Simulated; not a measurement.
Single-point calculation, with input and output: HfB2

HfB2 (P6/mmm, 3 atoms in the cell), computed with DFT, r2SCAN, plane waves, PAW, no spin polarisation.

The structure was built on a prototype by a generator; it need not be a known phase. Figures and captions count atoms from 1; the log counts them from 0 in places.

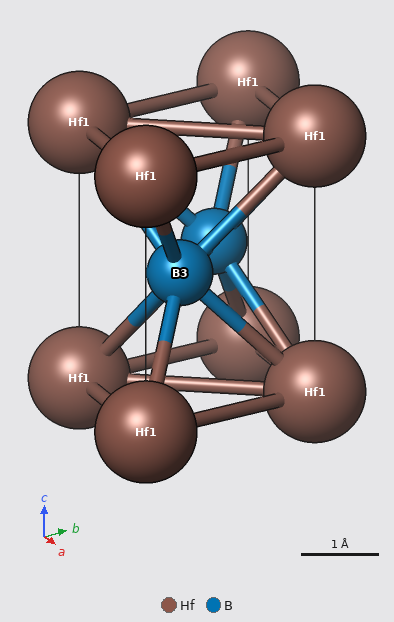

*The structure as given in the input (ball-and-stick view of the cell of the calculation, seen slightly off an axis; atoms are numbered from 1 in the order of the input).*

The input:
```yaml
crystal:
  lattice:
    - [3.164481509962, 0.0, 0.0]
    - [-1.582240754981, 2.740521377433, 0.0]
    - [0.0, 0.0, 3.4263805287]
  atoms:
    - { symbol: Hf, position: [0.0, 0.0, 0.0] }
    - { symbol: B, position: [0.3333333333333, 0.6666666666667, 0.5] }
    - { symbol: B, position: [0.6666666666667, 0.3333333333333, 0.5] }
basis:
  ecutwfc: 500
  ecutrho_ratio: 4
kpoints:
  mp_grid: { grid: [12, 12, 10] }
hamiltonian:
  xc: r2scan
scf:
  occupations: { method: fermi_dirac, width: 0.15 }
  n_extra_bands: 2
output:
  forces: true
  stress: true
```

Command:
```bash
dft run input.yaml --threads 4 --pin off --max-ram 9216MiB --backend cpu --events-out ev --progress --plain --runs-dir out
```

Log:
```
scf.n_extra_bands = 2 over 16 filled bands (N_el = 32.0): the run solves 18 bands
Engine: dft, x86_64-unknown-linux-gnu
Pseudopotentials: kind: paw
Pseudopotential: Hf, paw, valence charge 26, recommended cutoff 500 eV (meta_gga), Hf.paw
Pseudopotential: B, paw, valence charge 3, recommended cutoff 500 eV (meta_gga), B.paw
Functional definition: r2SCAN
  parameter k0 = 0.174
  parameter k1 = 0.065
  parameter a1 = 4.9479
  exchange = r2scan_x(k0 = k0, k1 = k1, a1 = a1)
  correlation = r2scan_c
Crystal: 3 atoms, lattice volume = 29.715 Å³
Basis set: ecut = 500 eV, 757 PW (Γ), exchange–correlation on 96×96×100 points (64 copies of the dense FFT grid, shifted against one another)
Bands: 18, of which v1, the nominal top of the filled ones, is band 16 counted from 1 (15 counted from 0)
Symmetry: 24 space group operations
Space group: P6/mmm (ITA 191), of the structure as read, at distance tolerance 3.1e-5 Å
k-points: 114 of 1440
Non-local potential: Hf, projectors of the file, l = 0: 3, l = 1: 2, l = 2: 2, l = 3: 3
Non-local potential: B, projectors of the file, l = 0: 2, l = 1: 2, l = 2: 1
PAW form: soft (Blöchl's): semilocal exchange-correlation on the pseudo side does not see the compensation charge
PAW frozen core: Hf, regenerated for the run's functional (the file was generated under x = pbe(κ = 0.804, μ = 0.2195149727645171), c = pbe(β = 0.06672455060314922))
PAW frozen core: B, regenerated for the run's functional (the file was generated under x = pbe(κ = 0.804, μ = 0.2195149727645171), c = pbe(β = 0.06672455060314922))
PAW one-centre angular grid: Hf, 974 points (default); XC on 160 Gauss nodes
PAW one-centre angular grid: B, 302 points (default); XC on 160 Gauss nodes
Initial density: superposition of atomic densities (neutral atoms: chi_scale 0, normalization atom), corrected by the library's trained network
Initial wavefunctions: pseudopotential atomic-orbital guess
Functional: x = r2scan, c = r2scan; τ floored in thin density (d = 2e-4 eV/Å³)
SCF iter   1: F=—  HF=-16049.322899 eV  |F-HF|=—  |Δ(HF+E_count)|=         —  Δρ=8.31e-3  dr2=2.32e-2  dr2_τ=2.53e-1  ethr=1.77e-3  ⟨swp⟩=4.2  Hψ=8039  notcnv=0
preconditioner: auto → none  [metal: Δε(μ)=0.052 eV  Ē_g=17.081 eV  σ=0.150 eV  W_gap=0.09  n_scr=8 (ndim 8)  ℏωp=37.3 eV  f_vac=0.000  D(μ)=0.24/eV (n_scr^D=0)  sad-step TF]
SCF iter   2: F=—  HF=-16049.378114 eV  |F-HF|=—  |Δ(HF+E_count)|=   5.52e-2  Δρ=3.93e-3  dr2=2.97e-3  dr2_τ=8.97e-4  ethr=7.24e-5  ⟨swp⟩=2.0  Hψ=4987  notcnv=0
SCF iter   3: F=—  HF=-16049.376965 eV  |F-HF|=—  |Δ(HF+E_count)|=   1.15e-3  Δρ=2.38e-3  dr2=8.56e-4  dr2_τ=6.76e-5  ethr=9.29e-6  ⟨swp⟩=2.0  Hψ=3430  notcnv=0
SCF iter   4: F=—  HF=-16049.377255 eV  |F-HF|=—  |Δ(HF+E_count)|=   2.90e-4  Δρ=1.19e-3  dr2=1.86e-4  dr2_τ=2.19e-5  ethr=2.67e-6  ⟨swp⟩=2.5  Hψ=3166  notcnv=0
SCF iter   5: F=—  HF=-16049.377387 eV  |F-HF|=—  |Δ(HF+E_count)|=   1.32e-4  Δρ=8.34e-5  dr2=8.75e-7  dr2_τ=1.04e-7  ethr=5.81e-7  ⟨swp⟩=2.0  Hψ=3766  notcnv=0
SCF iter   6: F=—  HF=-16049.377389 eV  |F-HF|=—  |Δ(HF+E_count)|=   2.05e-6  Δρ=1.96e-5  dr2=6.19e-8  dr2_τ=5.73e-9  ethr=3.13e-10  ⟨swp⟩=6.3  Hψ=9851  notcnv=0
SCF iter   7: F=-16049.377389 eV  HF=-16049.377389 eV  |F-HF|=3.12e-9  |Δ(HF+E_count)|=   1.45e-7  Δρ=3.12e-6  dr2=1.98e-9  dr2_τ=4.38e-11  ethr=1.93e-10  ⟨swp⟩=2.1  Hψ=8113  notcnv=0
SCF 1 converged in 7 iterations: F = -16049.377389 eV  dr2 = 1.98e-9
  greatest PAW one-centre occupation: 0.998 electrons in one spin orbital (limit 2), on the Hf atom at site 0 (counted from 0), in its partial waves of l = 3
```

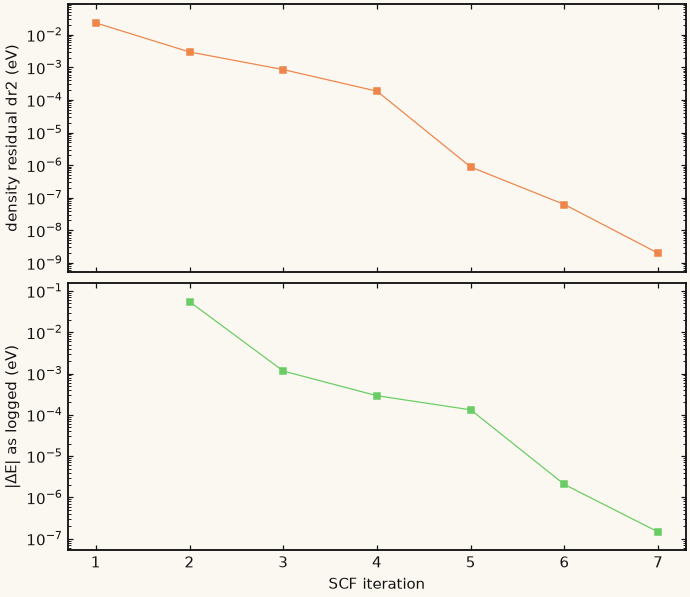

*Convergence of the self-consistent field: density residual dr2 and size of the energy change against the SCF iteration.*

The residual falls at every step.

```
SCF converged after 7 iterations
Free energy (F): -16049.377389 eV
Harris-Foulkes:  -16049.377389 eV  (|F-HF|=3.12e-9)
Internal energy: -16049.358833 eV  (E = F + TS)
E sigma→0 (E₀):  -16049.368111 eV
Entropy (-TS):   -0.018556 eV (-6.185 meV/atom)
Fermi energy:    20.625984 eV
--- Per-component energies (eV) ---
  E_band       = 111.408428
  E_kinetic    = 525.698258
  E_local      = -5269.625447  (includes V_loc(G=0)·N_el)
  E_nonlocal   = -1226.630022
  E_hartree    = 2514.505478
  E_xc         = -348.664303
  E_vxc        = -379.402717  (∫ρ·V_xc dr)
  E_paw        = -7113.017581  (= ΣΔE_a)
  E_vpaw       = 1413.998778  (= ΣTr[D̂ρ^β])
  E_aug_tail   = -0.000004  (compensation charges beyond the density's cutoff)
  E_vtau       = 18.358512  (kinetic-family band-sum trace: ∫τ·v_τ [+ j·A + Jᵃ·Aᵃ] dr)
  E_ewald      = -5131.909850
  E_core_change = 0.284638  (= ΣΔE_core)
  E_smearing   = -0.018556  (= −TS)
  E_closure    = -0.000000  (closes the sum)
  Σ components = -16049.377389   (vs F -16049.377389, Δ=0.00e0)
--- Forces (eV/Å), atoms counted from 1 ---
  atom   1  Hf     0.00000000     0.00000000     0.00000000
  atom   2  B      0.00000000    -0.00000000    -0.00000000
  atom   3  B      0.00000000     0.00000000     0.00000000
  max |Σ_I F_I| component: 1.85e-17 eV/Å
--- Stress (GPa, compression-positive) ---
       -4.077905      -0.000000      -0.000000
        0.000000      -4.077905      -0.000000
       -0.000000      -0.000000       4.974175
  P = ⅓ Tr σ = -1.0605 GPa (-10.605 kbar)
--- Band table (eV; the first three rows and the last of 114) ---
  k-point 0: bands = ["-43.0514", "-11.2478", "-10.7971", "-10.7971", "5.9080", "8.5039", "8.5256", "8.5363", "8.5363", "8.5433", "8.5433", "8.6368", "17.3237", "17.3237", "17.5619", "17.7685", "24.7634", "24.7634"]
  k-point 1: bands = ["-43.0505", "-11.2799", "-10.7946", "-10.7946", "6.0760", "8.5022", "8.5256", "8.5387", "8.5387", "8.5407", "8.5407", "8.6368", "16.2668", "17.4361", "17.4361", "19.0117", "23.5589", "23.5589"]
  k-point 2: bands = ["-43.0482", "-11.3628", "-10.7882", "-10.7882", "6.5532", "8.4991", "8.5256", "8.5341", "8.5341", "8.5452", "8.5452", "8.6368", "14.8409", "17.7658", "17.7658", "20.3390", "22.3191", "22.3191"]
  k-point 113: bands = ["-42.9888", "-11.3689", "-11.2690", "-11.2690", "8.5069", "8.5069", "8.5318", "8.5383", "8.5383", "8.5582", "8.6110", "10.7883", "10.7883", "14.7601", "17.0541", "17.0541", "25.6905", "26.1186"]
```

Results in brief:

| quantity | value |
| --- | --- |
| outcome | converged |
| space group (tolerance 0.01 Å) | P6/mmm (191) |
| electrons treated | 32 |
| free energy | −16049.3774 eV |
| Fermi energy | 20.626 eV |
| pressure | −1.06 GPa |
| largest force (length of the vector) | under 0.001 eV/Å |
| hardware | 4 threads of Intel Xeon (Granite Rapids), 32 GiB of memory available, shared host |
| wall time | 1.4 s (CPU time 4.9 s) |
| peak memory | 0.49 GiB |

Remarks:

Settings chosen away from the usual ones: scf.occupations.method = "fermi_dirac", scf.occupations.width = 0.15, scf.n_extra_bands = 2. Spin–orbit coupling is left out, which matters for Hf.
